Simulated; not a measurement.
# C2H4FGe (charge +1): what the fields show

```xyz
8

C    -1.5022    0.8619   -0.6204
C    -0.0377    0.8573   -0.2880
F    -1.6350    2.1609   -1.3413
Ge    0.3880    2.6134   -1.1266
H    -2.1986    0.9461    0.2224
H    -1.8457    0.1129   -1.3439
H     0.1899    0.8549    0.7927
H     0.5372    0.0345   -0.7488
```

Geometry: PBE0-D3(BJ)/def2-SVP.

Method: isolated molecule in a Gaussian basis; Kohn-Sham density functional theory, functional PBE0.

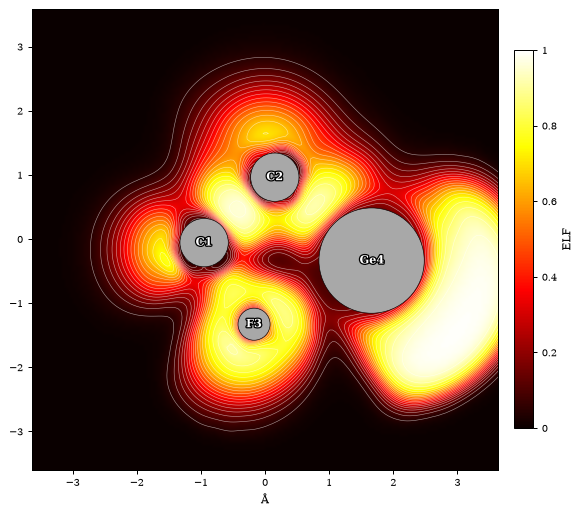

Figure 1. ELF on the plane of atoms C1, C2 and Ge4. Grey discs cover the atomic cores.

> Read the bonding off the picture.

- The section cuts through C, F and Ge sites.
- C–F (1.49 Å): the ELF peaks at about 0.85 between the atoms; a polar covalent bond.
- C–C (1.50 Å): the ELF peaks at about 0.95 between the atoms; a covalent bond.
- C–Ge (1.99 Å): the ELF peaks at about 0.90 in the valence shell of C, 0.7 Å from its nucleus, and is about 0.75 at the midpoint.
- Ge–F (2.08 Å): the ELF is about 0.20 at the midpoint.
- The ELF also peaks beside F3, away from the bonds: lone-pair regions.

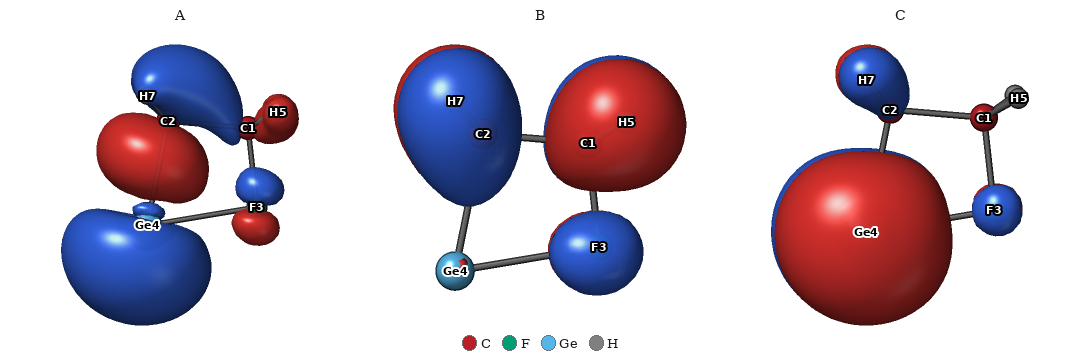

Figure 2. Three frontier orbitals at ±0.1 Å⁻³ᐟ² (red and blue are the two phases), in no order.

> Which picture is the HOMO−1, the HOMO and the LUMO?

B is the HOMO−1 (−15.61 eV). By Hirshfeld shares it lies mainly on C1 (about 25 %), C2 (about 20 %), H6 (about 10 %), H5 (about 10 %), F3 (about 10 %), H7 (about 10 %) and H8 (about 10 %). A is the HOMO (−13.21 eV). It lies mainly on Ge4 (about 55 %) and C2 (about 30 %). C is the LUMO (−8.53 eV). Its weight (Hirshfeld) is mainly on Ge4 (about 85 %).

> What is the HOMO–LUMO gap?

4.68 eV between the orbital energies.

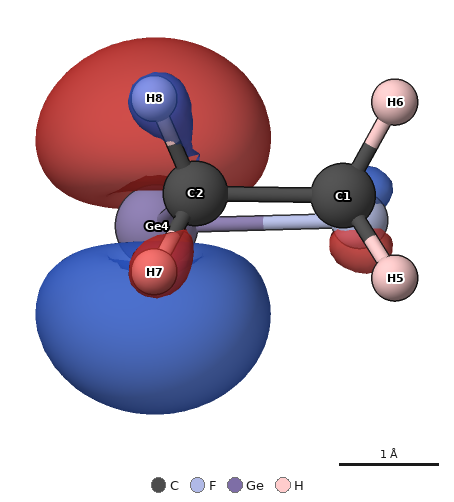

Figure 3. The LUMO at ±0.15 Å⁻³ᐟ² (blue and red are the two phases), seen from one side.

> What is the character of this orbital?

By Hirshfeld shares it lies mainly on Ge4 (about 85 %). Its energy is −8.53 eV.

Cost: the run behind this (8 atoms in its input) needed 6.6 s of wall time on 2 threads of Arm Neoverse V1. Command: `dft run input.yaml --threads 2 --pin off --max-ram 4350MiB --events-out events.jsonl --progress --plain --runs-dir runs`. The host was shared, so the time is rough. The program was a development build.
